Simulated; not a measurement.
# BFH2O: molecular dynamics, part 2 of 2

Purpose: to follow the molecule's vibrations and see whether its bonds hold. The start is relaxed first. Runs: 250 steps of 0.5 fs under a Nosé-Hoover thermostat at 400 K; 250 steps of 0.5 fs at constant energy, with velocities drawn for 300 K. SMILES of the start: OBF.

RKS r2SCAN-D4/def2-SVP. Earlier steps stand in the parts before.

### Step 7. Snapshots as a file

Extended XYZ, with forces in eV/Å:

```xyz
5
time_fs=15.5 T=272 dE=0.0512
B    -0.010   -0.100   -0.050    1.298    0.724    0.490
H    -0.055   -0.094    1.177    0.013   -0.129   -0.421
F     1.153    0.228   -0.640   -0.610   -0.328    0.256
O    -1.066   -0.326   -0.828    0.622    0.056   -0.930
H    -1.821   -0.471   -0.285   -1.323   -0.323    0.605
5
time_fs=31.0 T=238 dE=0.0663
B     0.005   -0.065   -0.041   -0.544   -0.803    0.220
H     0.027   -0.196    1.170   -0.166    0.221   -0.171
F     1.152    0.221   -0.640   -0.138    0.159   -0.187
O    -1.074   -0.330   -0.823    1.318    0.572   -0.556
H    -1.921   -0.541   -0.455   -0.470   -0.148    0.694
5
time_fs=47.0 T=173 dE=0.0965
B     0.019   -0.100   -0.028   -1.130    0.446   -0.787
H    -0.127   -0.072    1.160    0.377   -0.183    0.347
F     1.127    0.220   -0.644    0.966    0.077    0.027
O    -1.053   -0.311   -0.840   -0.280   -0.520    1.150
H    -1.771   -0.570   -0.228    0.068    0.180   -0.737
5
time_fs=62.5 T=41 dE=0.1553
B    -0.020   -0.068   -0.037    1.528   -0.380   -0.043
H     0.091   -0.201    1.148   -0.487    0.156    0.363
F     1.158    0.223   -0.643   -1.015   -0.029    0.088
O    -1.065   -0.331   -0.817   -1.580    0.015   -0.426
H    -1.984   -0.508   -0.497    1.554    0.238    0.018
5
time_fs=78.0 T=142 dE=0.1257
B     0.010   -0.106   -0.048   -0.236    0.752   -0.151
H    -0.145   -0.065    1.157    0.433   -0.192   -0.051
F     1.141    0.226   -0.638    0.411   -0.158    0.113
O    -1.063   -0.321   -0.838   -0.632   -0.406    1.151
H    -1.757   -0.477   -0.157    0.024    0.003   -1.061
5
time_fs=94.0 T=172 dE=0.1268
B     0.013   -0.057   -0.038   -1.232   -1.040    0.238
H     0.070   -0.174    1.179   -0.327    0.192   -0.297
F     1.153    0.219   -0.638    0.064    0.253   -0.436
O    -1.082   -0.331   -0.823    1.693    0.652   -0.221
H    -1.942   -0.585   -0.507   -0.199   -0.057    0.715
5
time_fs=109.5 T=303 dE=0.0910
B    -0.008   -0.093   -0.032    1.106    0.627    0.007
H    -0.121   -0.104    1.175    0.302   -0.069   -0.081
F     1.133    0.219   -0.649    0.010   -0.090    0.480
O    -1.043   -0.315   -0.830    0.276   -0.031   -1.030
H    -1.755   -0.543   -0.266   -1.695   -0.438    0.624
5
time_fs=125.0 T=472 dE=0.0419
B    -0.008   -0.090   -0.034    0.945    0.334   -0.180
H     0.062   -0.105    1.172   -0.440   -0.116    0.030
F     1.149    0.226   -0.642   -0.547   -0.213    0.041
O    -1.064   -0.328   -0.828    0.315    0.127   -0.227
H    -1.904   -0.474   -0.396   -0.272   -0.133    0.336
```

On run 1: Against a set 400 K the second half averages 257 K with a spread of 124 K; 19 meV/atom has gone into potential energy, and a thermostat that acts over some 100 fs has not made it up in 125 fs. The conserved energy strays from its start by at most 0.27 meV/atom, 1.5 % of the mean kinetic energy, so a step of 0.5 fs is short enough over this time. The bonding pattern survives the run.

### Step 8. Run 2

250 steps of 0.5 fs at constant energy, with velocities drawn for 300 K, starting from the last frame of an earlier run, with new velocities.

File input.yaml:

```yaml
crystal:
  periodic: [false, false, false]
  atoms:
    - { symbol: B, position_ang: [-0.007684, -0.090472, -0.034012] }
    - { symbol: H, position_ang: [0.062024, -0.105307, 1.172267] }
    - { symbol: F, position_ang: [1.148505, 0.225701, -0.64236] }
    - { symbol: O, position_ang: [-1.064166, -0.328008, -0.828037] }
    - { symbol: H, position_ang: [-1.903768, -0.473576, -0.395684] }
basis:
  gaussian: { orbitals: def2-SVP }
hamiltonian:
  xc: r2scan
  dispersion: d4
md:
  timestep: 0.5
  n_steps: 250
  ensemble: nve
  temperature: 300.0
  initial_velocities: maxwell_boltzmann
  seed: 272097
```

The run is started by

```
$ dft run input.yaml --threads 1 --pin off --max-ram 2048MiB --backend cpu --events-out ev --progress --plain --runs-dir out
```

Standard output, cut to the lines that bear on the results:

```text
Warning: RAYON_NUM_THREADS=1 ignored (pool sized by the plan → 1); use --threads N
[...]
Functional definition: r2SCAN
[...]
561 factors; their error is unknown
[...]
mean field -5468.68754619 eV, -200.9705605128 hartree, gradient 2.8e-6 eV, S^2 0.000000; 0 other end points of the search recorded, 0 dependent functions left out
[...]
reference -5468.68755342 eV, -200.9705607785 hartree; 12, 12 occupied and 40, 40 virtual orbitals, 561 factors
md step     0: t =     0.00 fs  T =   300.0 K  F+E_penalty+E_count = -5468.69703918 eV  E_kin = 0.116334 eV  conserved = -5468.58070518 eV  (24 SCF iters)
[...]
md step    19: t =     9.50 fs  T =   201.1 K  F+E_penalty+E_count = -5468.65831243 eV  E_kin = 0.077990 eV  conserved = -5468.58032259 eV  (27 SCF iters)
[...]
md step    38: t =    19.00 fs  T =   148.6 K  F+E_penalty+E_count = -5468.63749151 eV  E_kin = 0.057622 eV  conserved = -5468.57986942 eV  (28 SCF iters)
[...]
md step    57: t =    28.50 fs  T =   241.6 K  F+E_penalty+E_count = -5468.67350720 eV  E_kin = 0.093706 eV  conserved = -5468.57980081 eV  (28 SCF iters)
[...]
md step    74: t =    37.00 fs  T =   114.8 K  F+E_penalty+E_count = -5468.62416273 eV  E_kin = 0.044507 eV  conserved = -5468.57965583 eV  (28 SCF iters)
md step    75: t =    37.50 fs  T =   137.5 K  F+E_penalty+E_count = -5468.63312798 eV  E_kin = 0.053338 eV  conserved = -5468.57978956 eV  (27 SCF iters)
```

### Step 9. The log goes on: dynamics from the last frame of an earlier run

Output, continued, cut to the lines that bear on the results:

```text
md step    76: t =    38.00 fs  T =   172.7 K  F+E_penalty+E_count = -5468.64703723 eV  E_kin = 0.066986 eV  conserved = -5468.58005157 eV  (27 SCF iters)
[...]
md step   100: t =    50.00 fs  T =   175.0 K  F+E_penalty+E_count = -5468.64760384 eV  E_kin = 0.067863 eV  conserved = -5468.57974070 eV  (27 SCF iters)
[...]
md step   124: t =    62.00 fs  T =   149.2 K  F+E_penalty+E_count = -5468.63764424 eV  E_kin = 0.057851 eV  conserved = -5468.57979340 eV  (27 SCF iters)
[...]
md step   148: t =    74.00 fs  T =   133.4 K  F+E_penalty+E_count = -5468.63210179 eV  E_kin = 0.051725 eV  conserved = -5468.58037699 eV  (27 SCF iters)
[...]
md step   170: t =    85.00 fs  T =   254.7 K  F+E_penalty+E_count = -5468.67908736 eV  E_kin = 0.098775 eV  conserved = -5468.58031212 eV  (26 SCF iters)
md step   171: t =    85.50 fs  T =   250.8 K  F+E_penalty+E_count = -5468.67777158 eV  E_kin = 0.097249 eV  conserved = -5468.58052241 eV  (26 SCF iters)
```

### Step 10. The log goes on: dynamics from the last frame of an earlier run

The log, continued, cut to the lines that bear on the results:

```text
md step   172: t =    86.00 fs  T =   231.6 K  F+E_penalty+E_count = -5468.67030633 eV  E_kin = 0.089798 eV  conserved = -5468.58050829 eV  (27 SCF iters)
[...]
md step   191: t =    95.50 fs  T =   337.5 K  F+E_penalty+E_count = -5468.71130503 eV  E_kin = 0.130892 eV  conserved = -5468.58041263 eV  (27 SCF iters)
[...]
md step   210: t =   105.00 fs  T =   100.2 K  F+E_penalty+E_count = -5468.61849889 eV  E_kin = 0.038848 eV  conserved = -5468.57965074 eV  (27 SCF iters)
[...]
md step   229: t =   114.50 fs  T =   110.4 K  F+E_penalty+E_count = -5468.62258853 eV  E_kin = 0.042821 eV  conserved = -5468.57976721 eV  (27 SCF iters)
[...]
md step   248: t =   124.00 fs  T =   311.4 K  F+E_penalty+E_count = -5468.70112906 eV  E_kin = 0.120748 eV  conserved = -5468.58038109 eV  (27 SCF iters)
md step   249: t =   124.50 fs  T =   317.7 K  F+E_penalty+E_count = -5468.70378953 eV  E_kin = 0.123179 eV  conserved = -5468.58061072 eV  (27 SCF iters)
[...]
md step   250: t =   125.00 fs  T =   304.8 K  F+E_penalty+E_count = -5468.69885078 eV  E_kin = 0.118191 eV  conserved = -5468.58065985 eV  (24 SCF iters)
Total energy: -5468.69885801 eV, -200.9709762146 hartree
Atom 0 at     0.019207    -0.078206    -0.047015 Å, force    -1.491616    -0.346107     0.418573 eV/Å
Atom 1 at    -0.092582    -0.137265     1.153426 Å, force     0.318129     0.052246     0.120525 eV/Å
Atom 2 at     1.130695     0.217863    -0.640122 Å, force     1.284851     0.339749    -0.459941 eV/Å
Atom 3 at    -1.057205    -0.320082    -0.827889 Å, force     0.179636    -0.000020    -0.095827 eV/Å
Atom 4 at    -1.812345    -0.551236    -0.281919 Å, force    -0.291000    -0.045868     0.016670 eV/Å
Dipole moment:    -0.352339    -0.106147     0.274720 e Å
```

Wall time 5 min (1 thread of Arm Neoverse V2, shared host); peak memory 0.1 GiB.

### Step 11. What the atoms did

The trajectory, every 18 steps (energies from step 0):

```csv
time (fs),T (K),potential energy change (meV/atom),total energy change (meV/atom)
0.0,300,0.0,0.00
9.0,202,7.6,0.04
18.0,223,6.0,0.05
27.0,274,2.1,0.09
36.0,121,14.0,0.17
45.0,177,9.7,0.18
54.0,206,7.5,0.19
63.0,170,10.2,0.19
72.0,132,13.2,0.17
81.0,276,1.9,0.08
90.0,129,13.4,0.08
99.0,273,2.1,0.01
108.0,292,0.7,0.01
117.0,131,13.2,0.11
125.0,305,-0.4,0.01
```

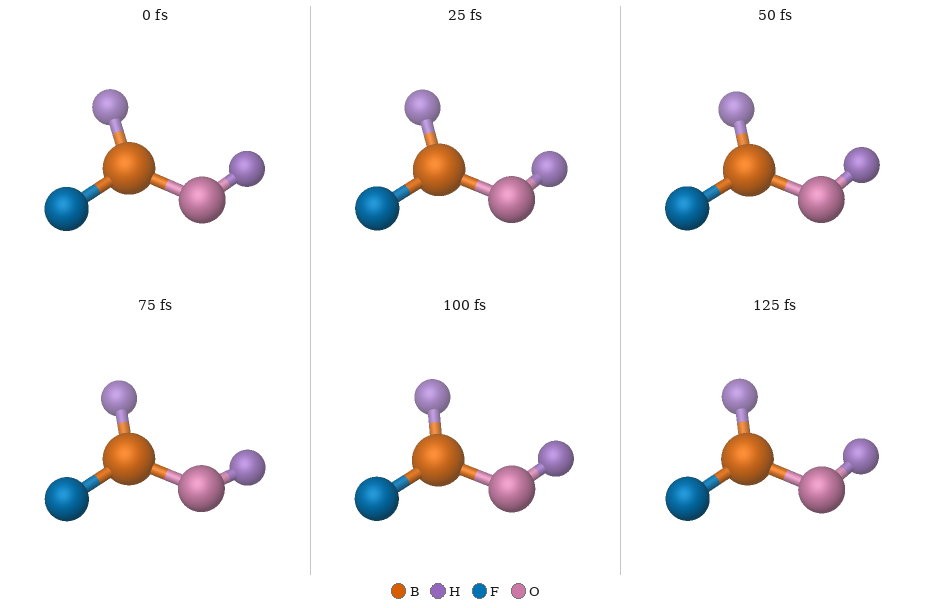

Six frames of the run, seen from a chosen angle. Sticks join atoms within a bonding distance in each frame.

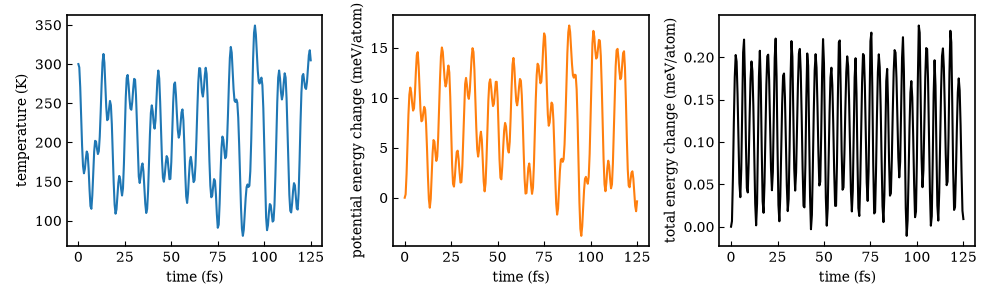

Time series of the run, each on its own scale.

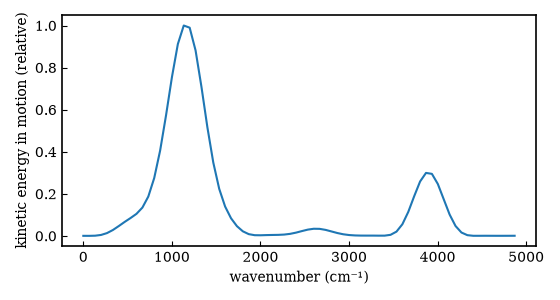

Power spectrum of the mass-weighted velocities; a run of 125 fs resolves no finer than about 530 cm⁻¹.

Maxima of the velocity power spectrum (cm⁻¹, relative height; resolution about 530 cm⁻¹): 1130 (100), 3870 (30).

### Step 12. Positions and forces

Positions (Å) and forces (eV/Å):

```xyz
5
time_fs=15.5 T=228 dE=0.0288
B     0.010   -0.071   -0.049   -0.953   -0.480    0.849
H    -0.121   -0.170    1.167    0.468    0.186   -0.301
F     1.137    0.217   -0.641    0.747    0.293   -0.159
O    -1.058   -0.319   -0.823    1.256    0.458   -1.328
H    -1.800   -0.590   -0.328   -1.519   -0.458    0.940
5
time_fs=31.0 T=260 dE=0.0157
B     0.008   -0.086   -0.022   -0.299    0.168   -1.108
H     0.031   -0.089    1.196   -0.278   -0.157   -0.260
F     1.155    0.224   -0.641   -0.566   -0.174    0.213
O    -1.085   -0.323   -0.843    1.648    0.256    0.936
H    -1.841   -0.589   -0.322   -0.505   -0.093    0.219
5
time_fs=47.0 T=173 dE=0.0496
B    -0.012   -0.084   -0.070    1.584    0.151    1.484
H    -0.059   -0.174    1.117    0.102    0.119    0.554
F     1.145    0.225   -0.637    0.071    0.029   -0.250
O    -1.050   -0.328   -0.810   -2.442   -0.273   -1.601
H    -1.899   -0.452   -0.347    0.685   -0.025   -0.187
5
time_fs=62.5 T=152 dE=0.0585
B     0.011   -0.093   -0.008   -0.432    0.327   -1.764
H    -0.011   -0.084    1.198   -0.093   -0.154   -0.023
F     1.146    0.226   -0.647   -0.421   -0.246    0.479
O    -1.072   -0.324   -0.849   -0.198   -0.215    2.453
H    -1.862   -0.524   -0.264    1.144    0.288   -1.145
5
time_fs=78.0 T=204 dE=0.0377
B     0.008   -0.065   -0.056   -0.784   -0.700    1.500
H    -0.044   -0.170    1.159    0.169    0.183   -0.166
F     1.139    0.216   -0.640    0.774    0.388   -0.518
O    -1.058   -0.319   -0.812   -1.020   -0.260   -0.931
H    -1.899   -0.641   -0.438    0.860    0.390    0.115
5
time_fs=94.0 T=307 dE=-0.0024
B    -0.005   -0.094   -0.034    0.912    0.514   -0.393
H    -0.034   -0.106    1.186   -0.060   -0.111   -0.284
F     1.147    0.225   -0.644   -0.472   -0.214    0.365
O    -1.065   -0.321   -0.835    0.406   -0.003    0.264
H    -1.796   -0.524   -0.255   -0.786   -0.187    0.047
5
time_fs=109.5 T=255 dE=0.0185
B    -0.001   -0.087   -0.041    0.320    0.028   -0.209
H     0.017   -0.145    1.160   -0.177    0.017    0.154
F     1.154    0.228   -0.643   -0.542   -0.183    0.054
O    -1.072   -0.332   -0.821    1.883    0.457   -1.031
H    -1.905   -0.443   -0.418   -1.484   -0.319    1.032
5
time_fs=125.0 T=305 dE=-0.0018
B     0.019   -0.078   -0.047   -1.492   -0.346    0.419
H    -0.093   -0.137    1.153    0.318    0.052    0.120
F     1.131    0.218   -0.640    1.285    0.340   -0.460
O    -1.057   -0.320   -0.828    0.180    0.000   -0.096
H    -1.812   -0.551   -0.282   -0.291   -0.046    0.017
```

Reading of run 2. The temperature starts at 300 K and averages 208 K in the second half, where it ranges from 81 to 349 K. The total energy strays from its start by at most 0.24 meV/atom, 1.5 % of the mean kinetic energy, so a step of 0.5 fs is short enough over this time. No bond forms or breaks.

### Step 13. Outcome

What follows sums up all 2 parts.

| quantity | value |
| --- | --- |
| relaxation of the start | 7 moves, 0.499 eV lower |
| run 1: length | 250 steps of 0.5 fs |
| run 1: temperature, first and last step | 400 and 472 K |
| run 1: temperature, second half | mean 257 K, from 41 to 502 K |
| run 1: potential energy, second half | +19 meV/atom from this run's first step |
| run 1: largest change of the conserved energy | 0.27 meV/atom |
| run 1: bonds formed or broken | 0 |
| run 2: length | 250 steps of 0.5 fs |
| run 2: temperature, first and last step | 300 and 305 K |
| run 2: temperature, second half | mean 208 K, from 81 to 349 K |
| run 2: potential energy, second half | +7 meV/atom from this run's first step |
| run 2: largest change of the total energy | 0.24 meV/atom |
| run 2: bonds formed or broken | 0 |

**Reading.** Mean temperatures of the second halves: 257 K, 208 K. No bond formed or broke in any run. A run of 125 fs with 5 atoms shows the motion but fixes no equilibrium value. The nuclei move classically, without zero-point motion, which matters most for hydrogen.
